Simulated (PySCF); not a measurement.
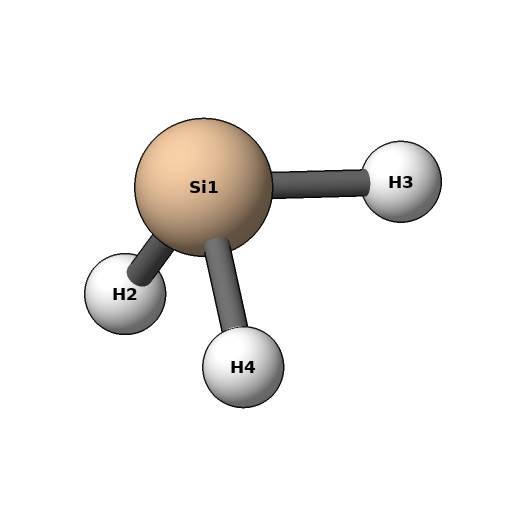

State: charge −1, singlet. The geometry was computed by an optimisation with PBE0-D3(BJ)/def2-SVP. No frequency run is at hand to confirm it as a minimum. Method: GIAO PBE0/pcSseg-1 NMR shielding, non-relativistic, gas phase (PySCF 2.14.0). Principal shieldings σ11 ≤ σ22 ≤ σ33, span Ω = σ33 − σ11, skew κ = 3(σiso − σ22)/Ω.

Give the shielding tensors of the Si atoms.

| atom | σ11 | σ22 | σ33 | σiso | Ω | κ |
| --- | --- | --- | --- | --- | --- | --- |
| Si1 | 541.5 | 554.9 | 555.2 | 550.5 | 13.7 | −0.95 |

Shieldings and span in ppm.

Cost: the PBE0/pcSseg-1 NMR shielding run behind this (4 atoms in its input) needed 1.1 s of wall time on one thread (processor not recorded).
